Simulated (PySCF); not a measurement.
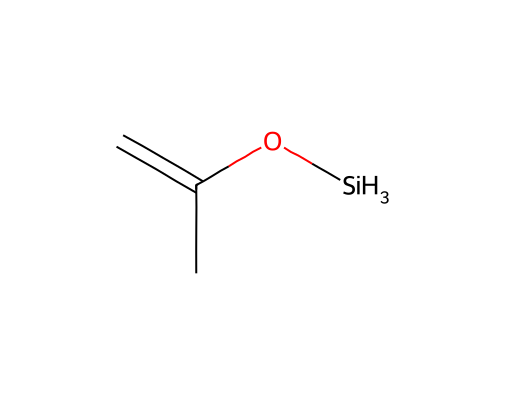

The drawing above gives the connectivity. The computed structure is the end point of a PBE0-D3(BJ)/def2-SVP optimisation. No frequency run is at hand to confirm it as a minimum.

What does the molecule look like in three dimensions?

Formula C₃H₈OSi. SMILES: `C=C(C)O[SiH3]`. It has no ring. Among its groups: alkene, Si–H bond, Si–O bond. Coordination: 2 C trigonal planar; 1 C tetrahedral; 1 O bent; 1 Si tetrahedral.

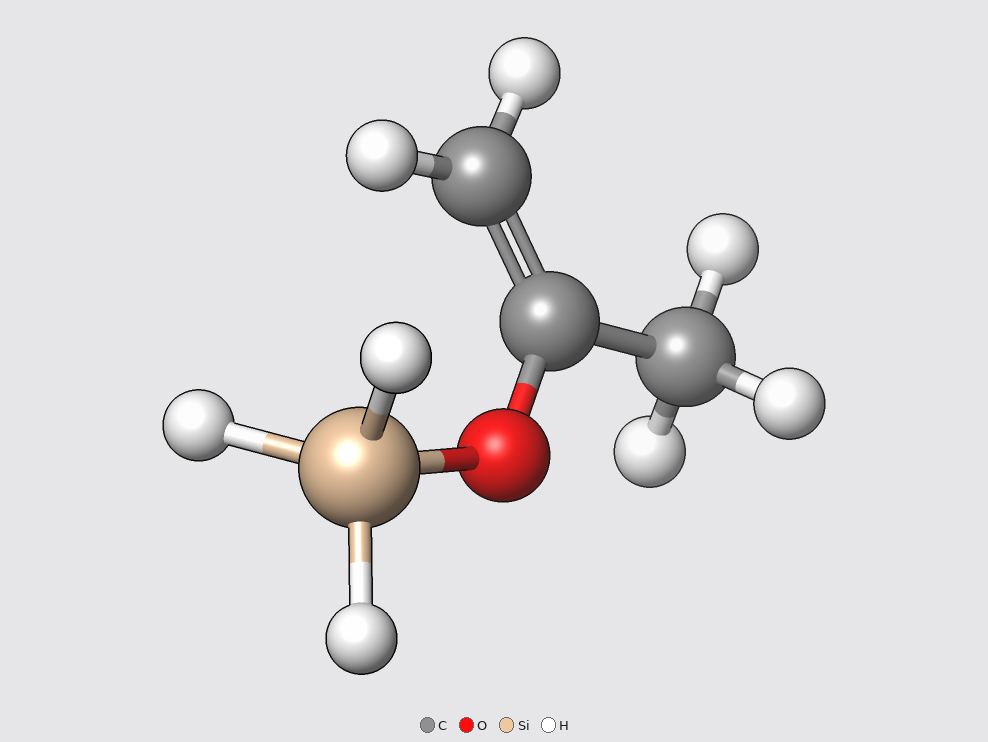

Timing: the PBE0-D3(BJ)/def2-SVP geometry optimisation behind this (13 atoms in its input) took 42 s of wall time on one thread of Arm Neoverse V1, with a peak memory of 0.47 GiB. The host was shared with other jobs.
